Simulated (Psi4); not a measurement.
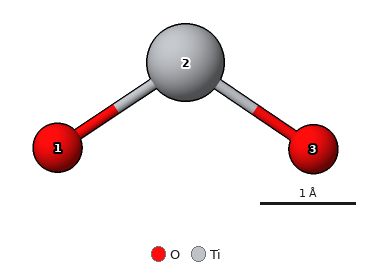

*The structure as given in the input (ball-and-stick view, seen on its broad side; atoms are numbered from 1 in the order of the input). Sticks mark near contacts.*

Bond lengths as drawn: O–Ti 1.63 Å.

**Run report: TiO$_{2}$, energy and gradient calculation**

TiO$_{2}$, multiplicity 3, SMILES [O]=[Ti]=[O], computed with PBE/aug-cc-pVDZ, UKS (Psi4 1.11).

The run did not end well. The geometry is that of the parent species in another charge or spin state. The geometry comes from this level: PBE0-D4/def2-TZVP.

### Input file (run.py)
```python
import psi4

psi4.set_memory(1600000000)
psi4.set_num_threads(1)
psi4.set_output_file('psi4.out', False)

with open('o2ti.xyz') as f:
    atoms = ''.join(f.readlines()[2:])
geom = psi4.geometry('0 3\n' + atoms + 'symmetry c1\nno_reorient\nno_com')

options = {'reference': 'uks', 'puream': True, 'e_convergence': 1e-09, 'd_convergence': 1e-08, 'scf_type': 'pk', 'dft_radial_points': 99, 'dft_spherical_points': 590, 'maxiter': 100}
psi4.set_options(options)

e_tot, wfn = psi4.gradient("pbe/aug-cc-pVDZ", return_wfn=True)
psi4.oeprop(wfn, "WIBERG_LOWDIN_INDICES", "MULLIKEN_CHARGES", "MAYER_INDICES", title="PBE")
print('gradient / Eh bohr^-1')
print(e_tot.np.round(6))
print(f'energy = {wfn.energy():.10f} Eh')
```

### File o2ti.xyz
```
3
O2Ti
O      0.921000     0.928800     0.444600
Ti     0.135000    -0.492000     0.331600
O     -1.056100    -0.436800    -0.776200
```

Launched with:
```bash
python run.py
```

### The program's output
```
Psi4 1.11 release

gradient() will perform analytic gradient computation.

   => Loading Basis Set <=

    Name: AUG-CC-PVDZ
    Role: ORBITAL
    Keyword: BASIS

         ---------------------------------------------------------
                                   SCF
                              UKS Reference
                        1 Threads,   1525 MiB Core
         ---------------------------------------------------------

  ==> Geometry <==

    Molecular point group: c1
    Full point group: C1

    Geometry (in Angstrom), charge = 0, multiplicity = 3:

       Center              X                  Y                   Z               Mass
    ------------   -----------------  -----------------  -----------------  -----------------
         O            0.921000000000     0.928800000000     0.444600000000    15.994914619570
         TI           0.135000000000    -0.492000000000     0.331600000000    47.947941980000
         O           -1.056100000000    -0.436800000000    -0.776200000000    15.994914619570

  Running in c1 symmetry.

  Rotational constants: A =      0.81383  B =      0.29018  C =      0.21391 [cm^-1]
  Rotational constants: A =  24398.10477  B =   8699.23448  C =   6412.74613 [MHz]
  Nuclear repulsion =  127.009919010096439

  Charge       = 0
  Multiplicity = 3
  Electrons    = 38
  Nalpha       = 20
  Nbeta        = 18

  ==> Algorithm <==

  SCF Algorithm Type is PK.
  DIIS enabled.
  MOM disabled.
  Fractional occupation disabled.
  Guess Type is SAD.
  Energy threshold   = 1.00e-09
  Density threshold  = 1.00e-08
  Integral threshold = 1.00e-12

  ==> Primary Basis <==

  Basis Set: AUG-CC-PVDZ
    Blend: AUG-CC-PVDZ
    Number of shells: 37
    Number of basis functions: 105
    Number of Cartesian functions: 119
    Spherical Harmonics?: true
    Max angular momentum: 3

  ==> DFT Potential <==

   => LibXC <=

    Version 7.1.2

   => Composite Functional: PBE <=

    PBE GGA Exchange-Correlation Functional

    Deriv               =              1
    GGA                 =           TRUE
    Meta                =          FALSE

    Exchange Hybrid     =          FALSE
    MP2 Hybrid          =          FALSE

   => Exchange Functionals <=

    1.0000     XC_GGA_X_PBE

   => Correlation Functionals <=

    1.0000     XC_GGA_C_PBE

   => LibXC Density Thresholds  <==

    XC_GGA_C_PBE:  1.00E-12
    XC_GGA_X_PBE:  1.00E-15

   => Molecular Quadrature <=

    Radial Scheme          =       TREUTLER
    Pruning Scheme         =           NONE
    Nuclear Scheme         =       TREUTLER

    Blocking Scheme        =         OCTREE
    BS radius alpha        =              1
    Pruning alpha          =              1
    Radial Points          =             99
    Spherical Points       =            590
    Total Points           =         172293
    Total Blocks           =           1372
    Max Points             =            256
    Max Functions          =            105
    Weights Tolerance      =       1.00E-15

  ==> Integral Setup <==

  Using in-core PK algorithm.
   Calculation information:
      Number of atoms:                   3
      Number of AO shells:              37
      Number of primitives:            228
      Number of atomic orbitals:       119
      Number of basis functions:       105

      Integral cutoff                 1.00e-12
      Number of threads:                 1

  Performing in-core PK
  Using 30974790 doubles for integral storage.
  We computed 247252 shell quartets total.
  Whereas there are 247456 unique shell quartets.

  ==> DiskJK: Disk-Based J/K Matrices <==

    J tasked:                  Yes
    K tasked:                   No
    wK tasked:                  No
    Memory [MiB]:              927
    Schwarz Cutoff:          1E-12

  Cached 33.4% of DFT collocation blocks in 0.165 [GiB].

  Minimum eigenvalue in the overlap matrix is 5.0724841177E-05.
  Reciprocal condition number of the overlap matrix is 9.4416710779E-06.
    Using symmetric orthogonalization.

  ==> Pre-Iterations <==

  SCF Guess: Superposition of Atomic Densities via on-the-fly atomic UHF (no occupation information).

   -------------------------
    Irrep   Nso     Nmo
   -------------------------
     A        105     105
   -------------------------
    Total     105     105
   -------------------------

  ==> Iterations <==

                        Total Energy        Delta E     RMS |[F,P]|

   @UKS iter SAD:  -998.84212730439413   -9.98842e+02   0.00000e+00
   @UKS iter   1:  -999.17309169940506   -3.30964e-01   8.72655e-03 ADIIS/DIIS
   @UKS iter   2:  -994.83354381129504    4.33955e+00   2.68874e-02 ADIIS/DIIS
   @UKS iter   3:  -999.28864192434094   -4.45510e+00   6.86810e-03 ADIIS/DIIS
   @UKS iter   4:  -999.28407853081058    4.56339e-03   8.09048e-03 ADIIS/DIIS
   @UKS iter   5:  -999.55835255448699   -2.74274e-01   1.14026e-03 ADIIS/DIIS
   @UKS iter   6:  -999.56334223178521   -4.98968e-03   5.67081e-04 ADIIS/DIIS
   @UKS iter   7:  -999.55405210276001    9.29013e-03   1.48055e-03 ADIIS/DIIS
   @UKS iter   8:  -999.56474888061791   -1.06968e-02   1.17717e-04 ADIIS/DIIS
   @UKS iter   9:  -999.56481788971666   -6.90091e-05   4.41604e-05 DIIS
   @UKS iter  10:  -999.56482666942134   -8.77970e-06   1.32209e-05 DIIS
   @UKS iter  11:  -999.56482753895864   -8.69537e-07   2.56566e-06 DIIS
   @UKS iter  12:  -999.56482756789080   -2.89322e-08   6.71673e-07 DIIS
```

### Outcome

```tsv
quantity	value
outcome	stopped at the time limit
hardware	1 thread of AMD EPYC 7571, 12 GiB of memory available, shared host
wall time	4.9 min
peak memory	1.6 GiB
```

### What went wrong

The run was cut off by its time limit, so the output is incomplete.
